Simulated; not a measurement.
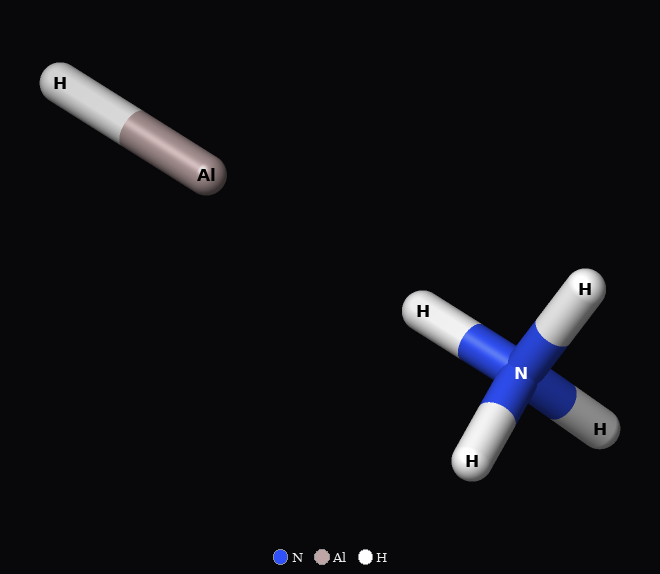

The structure as it stands in the input.

The calculation was set up as follows.

```yaml
crystal:
  periodic: [false, false, false]
  atoms:
    - {symbol: N, position_ang: [-0.243908, -1.320949, -0.410817]}
    - {symbol: Al, position_ang: [-0.206943, 1.926465, 0.932567]}
    - {symbol: H, position_ang: [0.625232, -1.486500, -0.948378]}
    - {symbol: H, position_ang: [-1.061076, -1.426568, -1.038266]}
    - {symbol: H, position_ang: [-0.309621, -2.012992, 0.357135]}
    - {symbol: H, position_ang: [-0.195009, 3.426596, 1.555019]}
    - {symbol: H, position_ang: [-0.230154, -0.301305, 0.010422]}
basis:
  gaussian: {orbitals: def2-TZVP}
total_charge: 1
hamiltonian: {xc: pbe0, dispersion: d4}
relax: {f_tol: 0.005, max_steps: 200}
```

It was started with:

```sh
dft run in.yaml --threads 2 --pin off --events-out ev --progress --plain --max-ram 4352MiB
```

Result (its end):

```
654 factors; their error is unknown
mean field -8156.33984947 eV, -299.7399609024 hartree, gradient 3.0e-5 eV, S^2 0.000000; 1 other end points of the search recorded, 0 dependent functions left out
the calculation of the forces begins
reference -8156.33988014 eV, -299.7399620294 hartree; 12, 12 occupied and 86, 86 virtual orbitals, 654 factors
Total energy: -8156.38992752 eV, -299.7418012365 hartree
Atom 0 at    -0.244428    -1.322598    -0.411256 Å, force     0.000337     0.000876    -0.000020 eV/Å
Atom 1 at    -0.208153     1.944180     0.940485 Å, force    -0.000599    -0.000804    -0.000225 eV/Å
Atom 2 at     0.614296    -1.481439    -0.940137 Å, force    -0.000667    -0.000879     0.000049 eV/Å
Atom 3 at    -1.049014    -1.427536    -1.030938 Å, force     0.000731     0.000217     0.000804 eV/Å
Atom 4 at    -0.307828    -2.004623     0.345833 Å, force    -0.000050     0.000291    -0.000739 eV/Å
Atom 5 at    -0.192021     3.427687     1.554566 Å, force     0.000193     0.001205     0.000440 eV/Å
Atom 6 at    -0.234332    -0.330924    -0.000870 Å, force     0.000055    -0.000906    -0.000310 eV/Å
Dipole moment:    -0.012742    -1.169013    -0.483764 e Å
```

Time and hardware: the PBE0-D4/def2-TZVP run behind this (7 atoms in its input) took 6.5 s of wall time on 2 threads of Arm Neoverse V2. The host was shared, so the time is rough. The program was a development build.
